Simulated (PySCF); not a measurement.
## A study: C₅H₅BF₃O, doublet, SMILES `FB(F)C1CO[C]=C(F)C1`

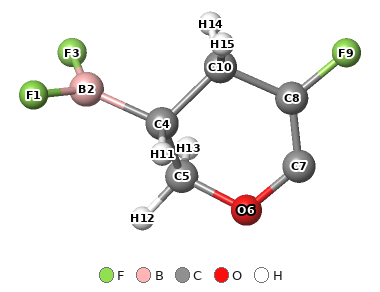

The molecule, with its atoms numbered as below. No frequency check shows the geometry to be a minimum.

Coordinates in Å:

```
F1      -3.0123    0.1805    0.8857
B2      -2.0119    0.1968    0.0377
F3      -2.3330    0.5786   -1.1778
C4      -0.5238   -0.2073    0.4309
C5      -0.0187   -1.3934   -0.4219
O6       1.2597   -1.7855    0.0686
C7       2.1474   -0.8166    0.0929
C8       1.8614    0.4694    0.0339
F9       2.7891    1.4420   -0.0700
C10      0.4466    0.9780    0.2548
H11     -0.4801   -0.5347    1.4747
H12     -0.6647   -2.2668   -0.3256
H13      0.0562   -1.0950   -1.4733
H14      0.1851    1.5739   -0.6262
H15      0.4136    1.6314    1.1286
```

### 1. Bonding charge

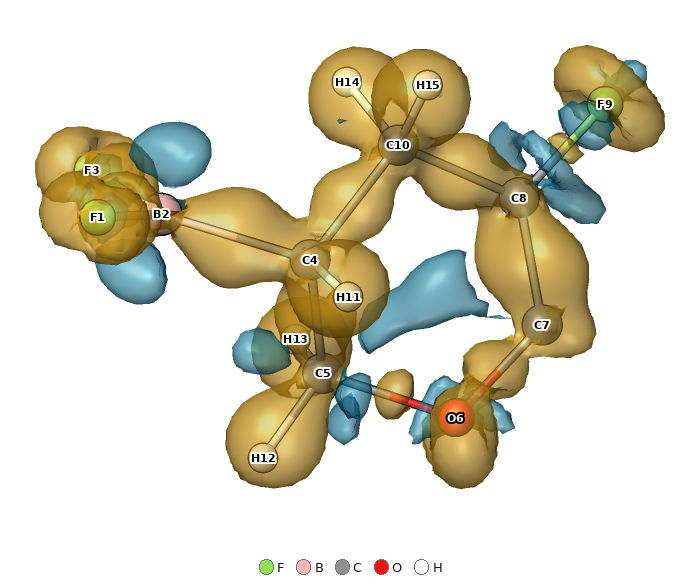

Deformation density (molecule less spherical, spin-averaged free atoms at the same positions), surfaces at ±0.13 e/Å³; yellow: gain, teal: loss.

Method: B3LYP/def2-SVPD; geometry: GFN2-xTB; program: PySCF. The stability of the open-shell solution wasn't checked. GFN2-xTB doesn't know the spin state, so this open-shell geometry is rough.

Question: How much density has each bond gained at its critical point, relative to the free atoms?

Answer: The five largest and four smallest: C5–H12: +0.77 e/Å³ at the bond critical point (bond length 1.09 Å). C5–H13: +0.75 e/Å³ at the bond critical point (bond length 1.09 Å). C7–C8: +0.72 e/Å³ at the bond critical point (bond length 1.32 Å). C10–H15: +0.69 e/Å³ at the bond critical point (bond length 1.09 Å). C10–H14: +0.69 e/Å³ at the bond critical point (bond length 1.09 Å). B2–F3: +0.27 e/Å³ at the bond critical point (bond length 1.31 Å). O6–C7: +0.25 e/Å³ at the bond critical point (bond length 1.31 Å). C5–O6: +0.05 e/Å³ at the bond critical point (bond length 1.42 Å); up to 0.6 Å beside the axis the gain reaches +0.29 e/Å³. C8–F9: −0.02 e/Å³ at the bond critical point (bond length 1.35 Å); up to 0.6 Å beside the axis the gain reaches +0.23 e/Å³. In all, 3.5 electrons gather in the regions of gain relative to the promolecule. A small or negative value marks a very polar bond, one between electron-rich atoms, whose free-atom densities already overlap strongly, a long bond to a heavier atom, or a closed-shell contact such as a hydrogen bond.

### 2. Local ionisation energy

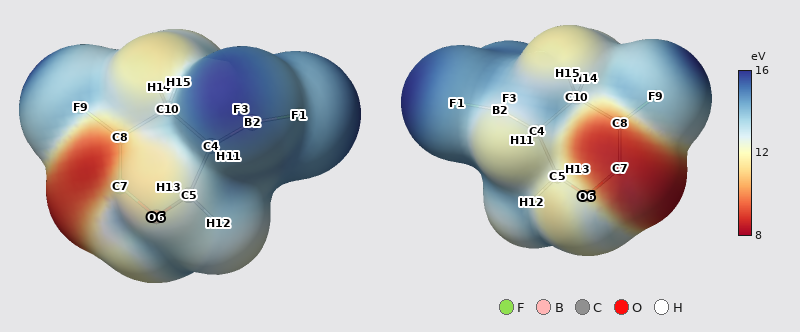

Average local ionisation energy on the surface of electron density 0.001 a.u. (back view left, front view right).

Question: Where are the most loosely bound electrons on this surface?

Answer: The lowest value is 8.2 eV, 2.0 Å from C7. Further minima include 8.8 eV, over C8, off the plane of its three bonds (2.2 Å); 11.5 eV, 1.8 Å from O6; 11.6 eV, 1.4 Å from H14. For comparison, the highest occupied orbital lies at −6.6 eV.

### 3. Spin density

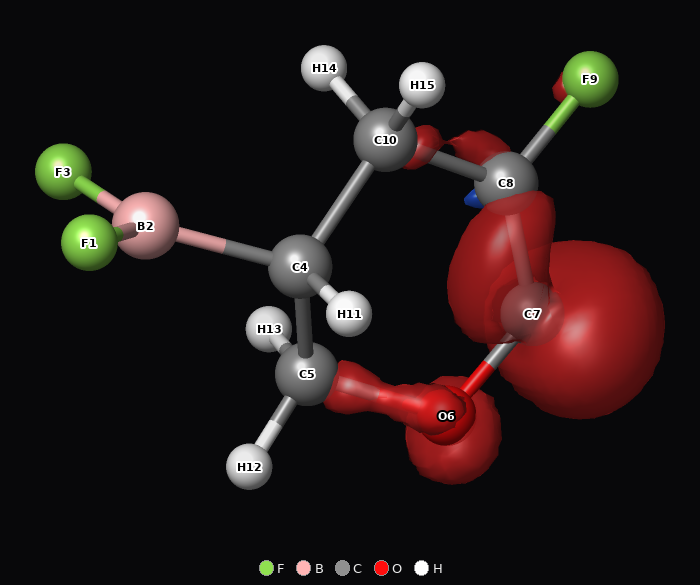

Spin density ρα − ρβ at ±0.05 e/Å³ (red: excess α, blue: excess β).

Question: Where is the unpaired spin?

Answer: Hirshfeld spin populations: C7 +0.71, O6 +0.12 and C8 +0.07. ⟨S²⟩ = 0.76, against 0.75 for a pure state.

### 4. In an electric field

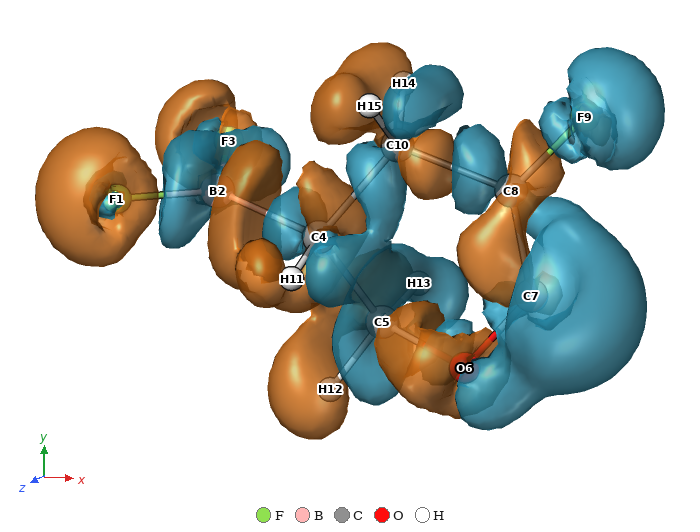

Change of the electron density in a uniform field of 0.10 V/Å, surfaces at ±0.0008 e/Å³ (light blue: gain, orange: loss).

Method: PBE0/cc-pVDZ; geometry: GFN2-xTB; program: PySCF. A basis without diffuse functions makes polarisabilities too small. The stability of the open-shell solution wasn't checked. GFN2-xTB doesn't know the spin state, so this open-shell geometry is rough.

The field was applied in both directions; the picture shows the one opposite to the script's first.

Question: Along which Cartesian direction does the field point?

Answer: Along −x: electrons gather on the +x side, against the field.

Question: How large is the response?

Answer: The induced dipole is 0.36 D (along the field); α along this axis, from the fields in both directions, is 71 bohr³ (10.6 Å³).

### 5. Removing or adding an electron

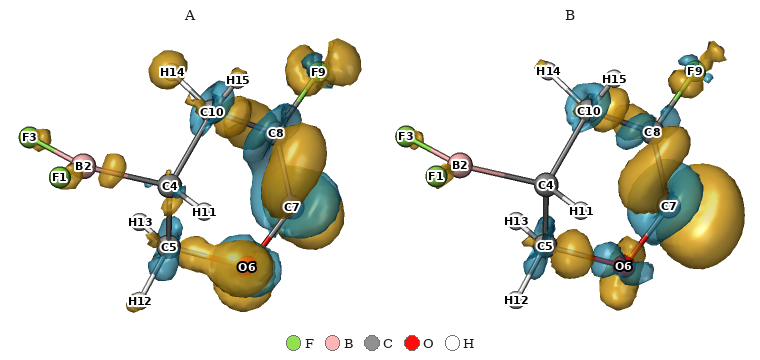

The two Fukui functions at ±0.05 e/Å³ (yellow positive, teal negative).

Level of theory: B3LYP/6-31G* (PySCF), at a geometry from GFN2-xTB. GFN2-xTB doesn't know the spin state, so this open-shell geometry is rough.

Question: Which panel is f⁻ (electron removed) and which f⁺ (electron added)?

Answer: A is f⁻, B is f⁺. f⁻ (Hirshfeld-condensed) is largest on C7 (0.21), O6 (0.15) and C8 (0.14); the vertical ionisation energy is 8.72 eV (to the singlet cation, which needn't be its lowest state). f⁺ (Hirshfeld-condensed) is largest on C7 (0.35); the vertical electron affinity is 0.29 eV (to the singlet anion, which needn't be its lowest state; the anion's highest orbital has positive energy, so this value and f⁺ depend on the basis).

Run times: 3 timed runs behind this (inputs of 15 atoms) took 3.7 to 5.4 min of wall time each, on one thread of AMD EPYC (Zen 3). The hosts were shared with other jobs.
